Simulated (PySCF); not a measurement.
## Electronic structure of C5H6N···HCl (charge +1) in real space

```yaml
atoms:
  - { symbol: C, position_ang: [0.7347, 1.2589, 0.0444] }
  - { symbol: C, position_ang: [-0.6526, 1.1664, 0.0713] }
  - { symbol: C, position_ang: [-1.2418, -0.0802, -0.0098] }
  - { symbol: N, position_ang: [-0.4869, -1.1755, -0.1179] }
  - { symbol: C, position_ang: [0.8464, -1.1185, -0.1466] }
  - { symbol: C, position_ang: [1.4939, 0.0986, -0.0634] }
  - { symbol: H, position_ang: [1.2184, 2.2218, 0.1057] }
  - { symbol: H, position_ang: [-1.2675, 2.0484, 0.1530] }
  - { symbol: H, position_ang: [-2.3134, -0.2135, 0.0100] }
  - { symbol: H, position_ang: [-0.9493, -2.1085, -0.1669] }
  - { symbol: H, position_ang: [1.3815, -2.0524, -0.2372] }
  - { symbol: H, position_ang: [2.5713, 0.1393, -0.0841] }
  - { symbol: Cl, position_ang: [-1.8076, -4.0021, -0.0863] }
  - { symbol: H, position_ang: [-1.7220, -4.2252, -1.3446] }
```

Geometry: GFN2-xTB.

Theory: PBE0-D3(BJ)/def2-SVPD, SCF density, gas phase in PySCF 2.14.0.

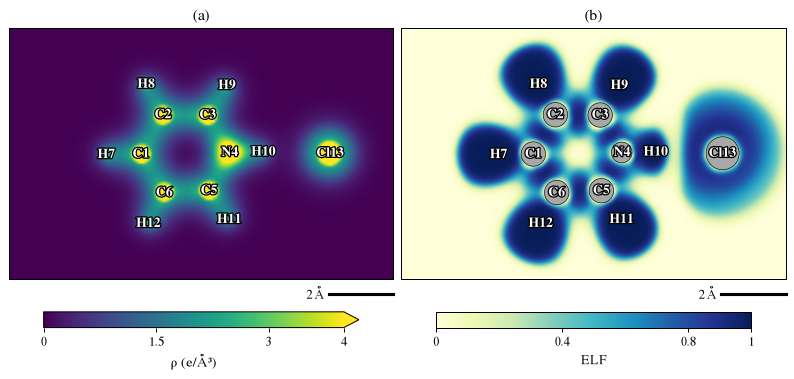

Figure 1. (a) total electron density; (b) electron localisation function on the plane of atoms C5, N4 and H10. Grey discs cover the atomic cores in the ELF map.

> Interpret the plot.

The plane passes through C, N, H and Cl nuclei.
Cl13···H10 (2.08 Å): the density falls to about 0.22 e/Å³ on the way; the ELF dips to about 0.20 between them; a closed-shell contact with the geometry of a hydrogen bond.
C–N (1.33 Å): ρ is about 2.5 e/Å³ halfway; the ELF peaks at about 0.95 between the atoms; localised, covalent bonding.
C–C (1.38 Å): the density is about 2.1 e/Å³ at the midpoint; the ELF peaks at about 0.95 between the atoms: localised, covalent bonding.
N–H (1.04 Å): ρ is about 2.9 e/Å³ halfway; the ELF climbs to about 1 towards the hydrogen, as it does in any bond to H; a covalent bond by its length.
C–H (1.08 Å): ρ at the midpoint is about 2.1 e/Å³; the ELF climbs to about 1 towards the hydrogen; a covalent bond by its length.
The ELF also peaks beside Cl13, away from the bonds: lone-pair regions.

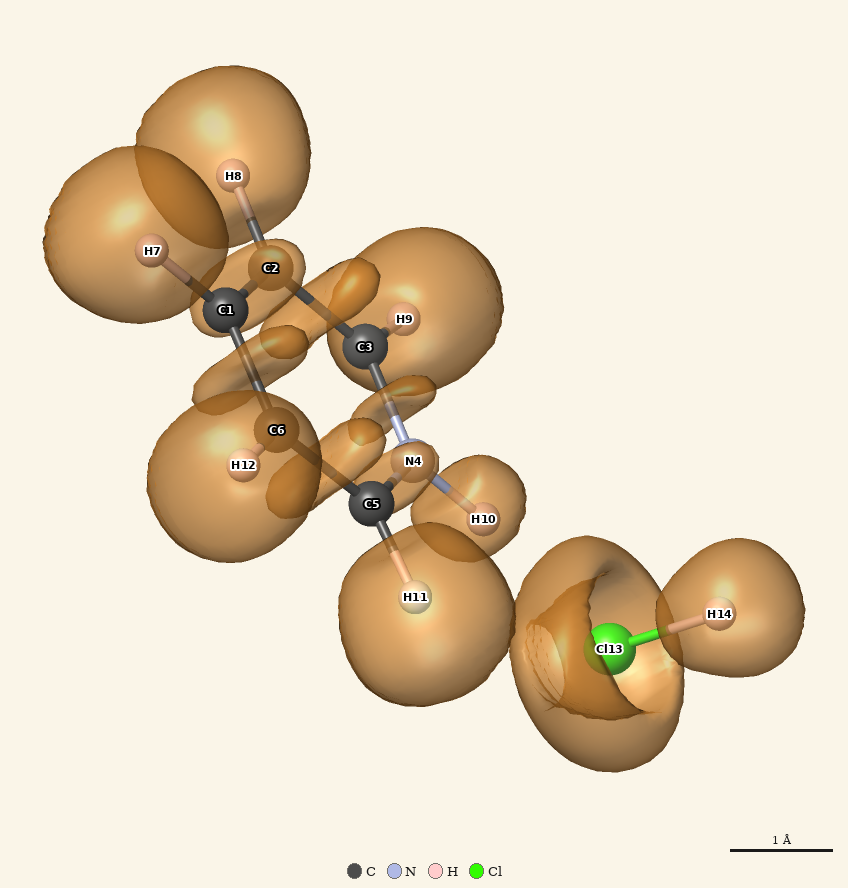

Figure 2. Isosurface of the ELF at 0.85 (orange), seen at an oblique angle. Core shells and regions of very low density are left out.

> Where are the electrons localised?

The ELF exceeds this value in four regions between bonded C–C atoms (shared pairs), two regions between bonded C–N atoms (shared pairs), seven regions around hydrogen nuclei and one ring or bowl of non-bonding electrons around Cl.

The PySCF run behind this (14 atoms in its input) took 2.3 min of wall time on one thread of Intel Xeon at 2.5 GHz, with a peak memory of 0.78 GiB. The host was shared, so the time is rough.
